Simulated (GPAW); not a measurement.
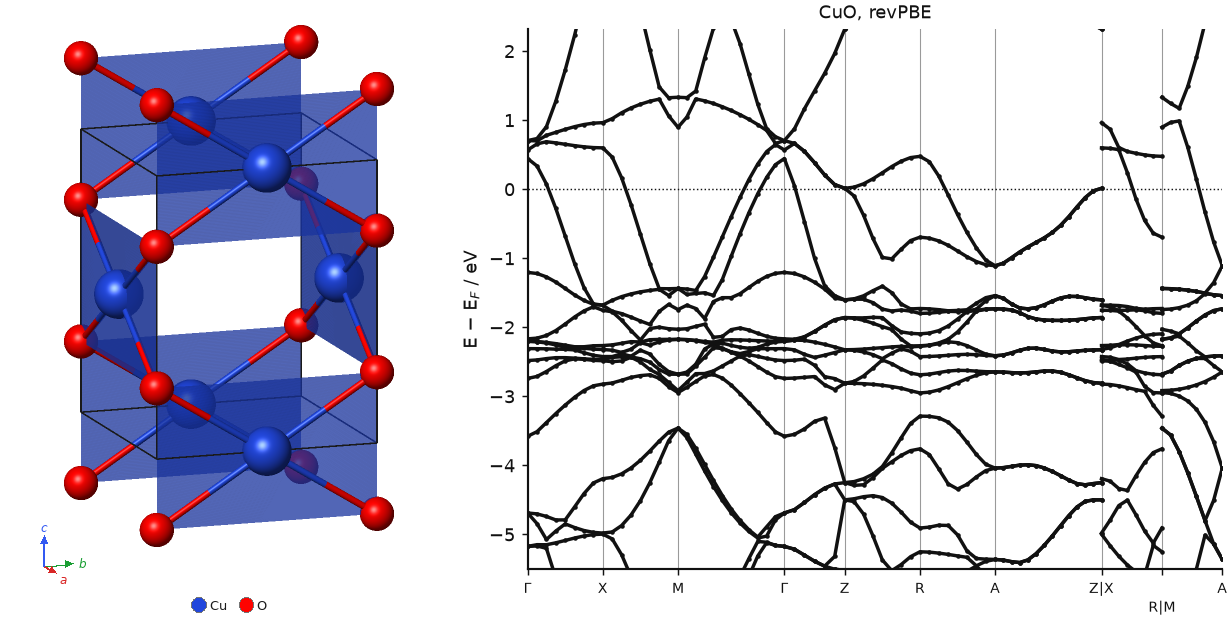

Band structure, beside the structure. Energies are counted from the Fermi level.

System: CuO, space group P4_2/mmc, 4 atoms in the cell; a = 3.422 Å, c = 4.260 Å (tetragonal axes).

Computed with GPAW: revPBE, the program's PAW data sets (release 1.2.1) made for this functional, no spin polarisation, no spin-orbit coupling, 6×6×5 k mesh, 800 eV cutoff, Fermi-Dirac smearing of 0.05 eV.

Q: Is there a gap at the Fermi level?

A: A metal: 3 bands cross the Fermi level along this path.

Q: Which levels at Γ lie nearest to the Fermi level?

A: At Γ the nearest levels lie 1.21 eV below and 0.44 eV above the Fermi level.

The run has no spin polarisation, though such a crystal can be magnetic. Semilocal functionals often make such compounds metallic where correlation or magnetic order opens a gap, which also shifts bond lengths. The k mesh is thin for a metal, so its Fermi level is uncertain. The usual form of CuO is monoclinic. The cell was built from a pattern and not relaxed, so its bond lengths can be off. Bands are joined in order of energy, so crossings between the computed points show as kinks or gaps.

Time and hardware: a run of the revPBE band structure behind this (4 atoms in its input) took 3.4 min of wall time on one thread of Intel Xeon Platinum 8259CL (Skylake/Cascade Lake). The host was shared, so the time is rough.
